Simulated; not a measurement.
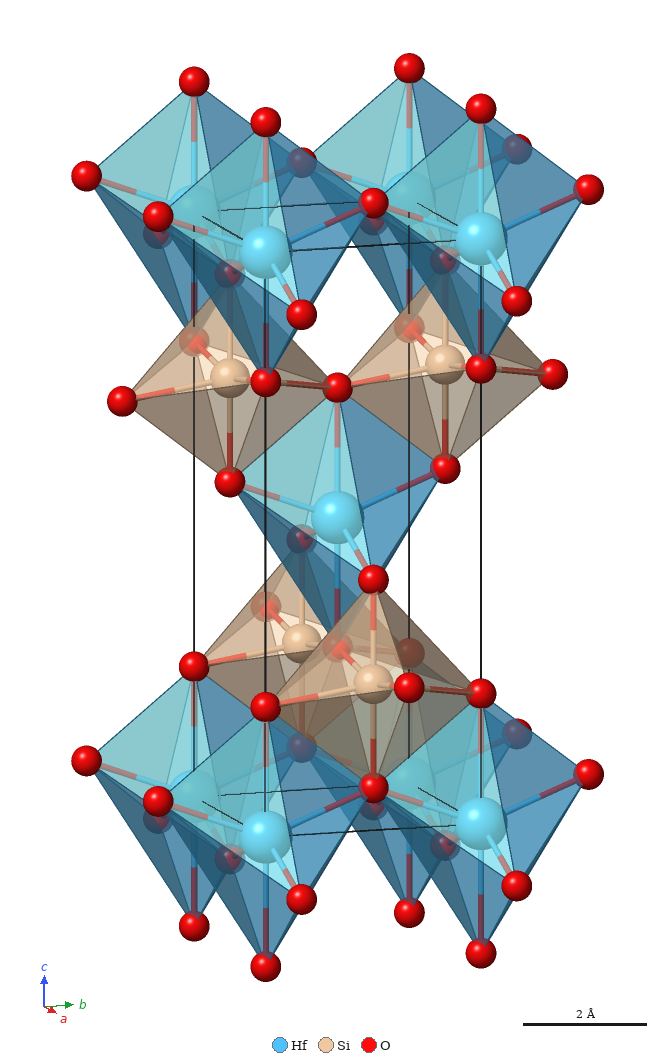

Structure drawing (polyhedral), viewed slightly off an axis. The conventional unit cell is outlined; an atom on or near a face, edge or corner is repeated at each equivalent position. Some atoms of the next cells are drawn as well.

HfSiO4, space group I-4m2 (No. 119), a = 3.72 Å, b = 3.72 Å, c = 9.76 Å, α = 90.00°, β = 90.00°, γ = 90.00°.

Calculation details: unnamed code, difference of finished runs, DFT, HSE06, plane waves, PAW; a basis cut at 420 eV.

> Is it conducting or gapped at this level?

An insulator at this level, with a gap of 5.56 eV.

The structure comes from a structure type filled with these elements by a generator (whether the compound takes this form wasn't checked). Earlier steps of the study, as a rule a relaxation of our own, may have changed the cell and positions, so they can lie some per cent off the listed ones. It was the input of a calculation with the program.
